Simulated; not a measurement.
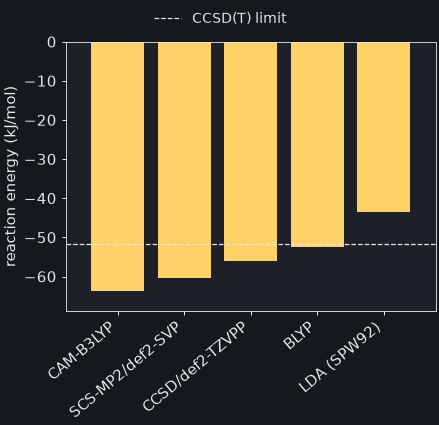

Electronic reaction energy of CH₆SSi₂ ([SiH3][SiH]1CS1) + NH₃ (N) → CH₅NSSi (N[SiH]1CS1) + SiH₄ ([SiH4]) (SMILES in brackets) at several levels (functionals in def2-TZVPP unless a basis is named), isolated molecules at PBE0-D4 triple-zeta geometries, minima by their frequencies, no zero-point or thermal terms. The line is frozen-core CCSD(T) at the basis limit (MP2 extrapolated from triple and quadruple zeta, plus CCSD(T) less MP2 in a smaller set). The distance of SCS-MP2/def2-SVP and CCSD/def2-TZVPP to the limit includes basis error.

Question: Which level comes closest to the line (CCSD(T) limit), and which misses most?

Answer: Closest BLYP (−52.4 kJ/mol), against −51.7 kJ/mol; farthest CAM-B3LYP (−63.7 kJ/mol).

Question: Give the values.

Answer:
| level | kJ/mol | less CCSD(T) limit |
| --- | --- | --- |
| CAM-B3LYP | −63.7 | −12.0 |
| SCS-MP2/def2-SVP | −60.4 | −8.8 |
| CCSD/def2-TZVPP | −56.0 | −4.3 |
| BLYP | −52.4 | −0.7 |
| LDA (SPW92) | −43.5 | 8.2 |
| CCSD(T) limit | −51.7 | 0.0 |
